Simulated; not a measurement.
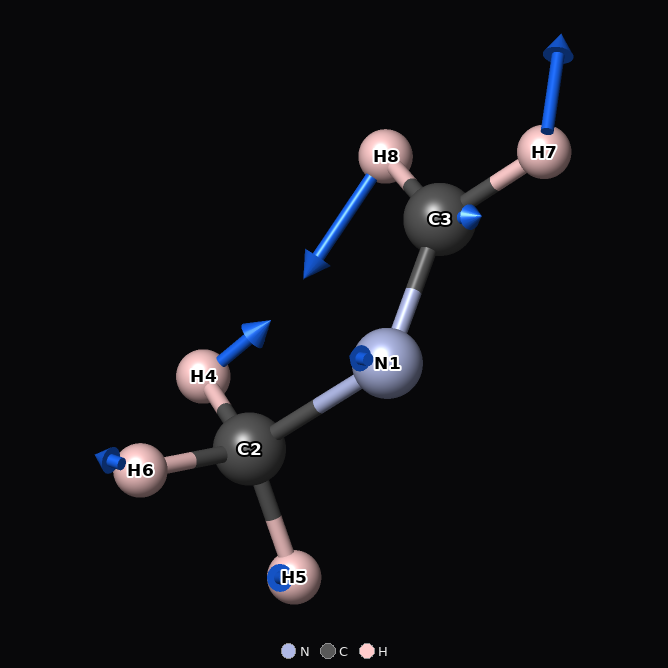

The arrows show one normal mode. Harmonic vibrations computed with RKS PBE0-D4/def2-TZVP at a stationary point of the same level.

What kind of motion is it?

Mostly H–C–N bending.

At what wavenumber does it lie?

1241 cm⁻¹; it is mode 8 of 18 counted from the lowest.

Run time: a run of the PBE0-D4/def2-TZVP vibrational analysis behind this (8 atoms in its input) took 22 s of wall time on 4 threads of Arm Neoverse V2. The host was shared, so the time is rough. The program was a development build.
